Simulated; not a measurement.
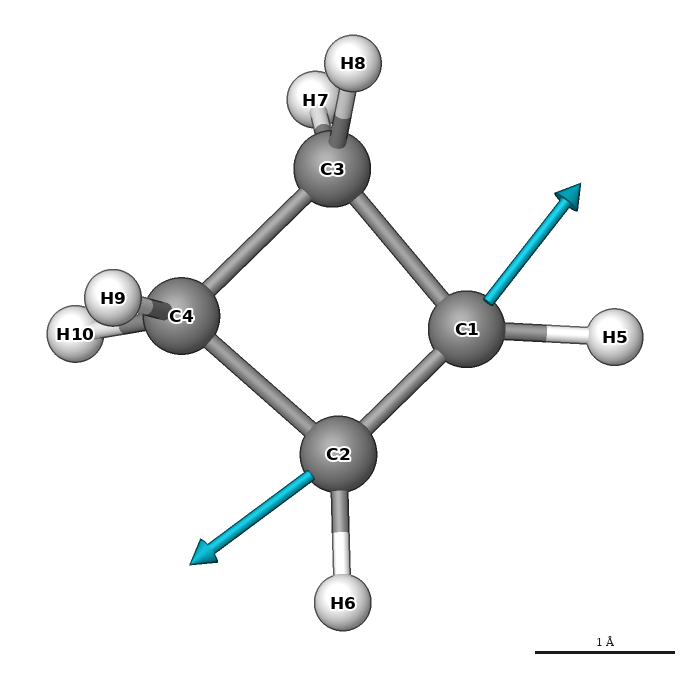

Arrows show the forces on the atoms, 0.2 Å of arrow for 1 eV/Å; forces under a tenth of the largest aren't drawn. State: charge +1, doublet. Level of theory: UHF/def2-SVP.

Which bond do the forces act along most?

Answer. C1–C2, now 1.326 Å: the forces push its atoms apart, so a first step downhill lengthens it.

List the force components in the frame of the picture (x right, y up, z towards the viewer), in eV/Å.

```json
{"atom": "C1", "Fx": "3.38", "Fy": "4.33", "Fz": "−1.18"}
{"atom": "C2", "Fx": "−4.41", "Fy": "−3.28", "Fz": "1.19"}
{"atom": "C3", "Fx": "−0.16", "Fy": "−0.36", "Fz": "0.08"}
{"atom": "C4", "Fx": "0.37", "Fy": "0.15", "Fz": "−0.08"}
{"atom": "H5", "Fx": "0.08", "Fy": "−0.14", "Fz": "0.01"}
{"atom": "H6", "Fx": "0.14", "Fy": "−0.08", "Fz": "−0.01"}
{"atom": "H7", "Fx": "0.27", "Fy": "−0.04", "Fz": "−0.03"}
{"atom": "H8", "Fx": "0.27", "Fy": "−0.04", "Fz": "−0.04"}
{"atom": "H9", "Fx": "0.03", "Fy": "−0.27", "Fz": "0.03"}
{"atom": "H10", "Fx": "0.03", "Fy": "−0.27", "Fz": "0.04"}
```
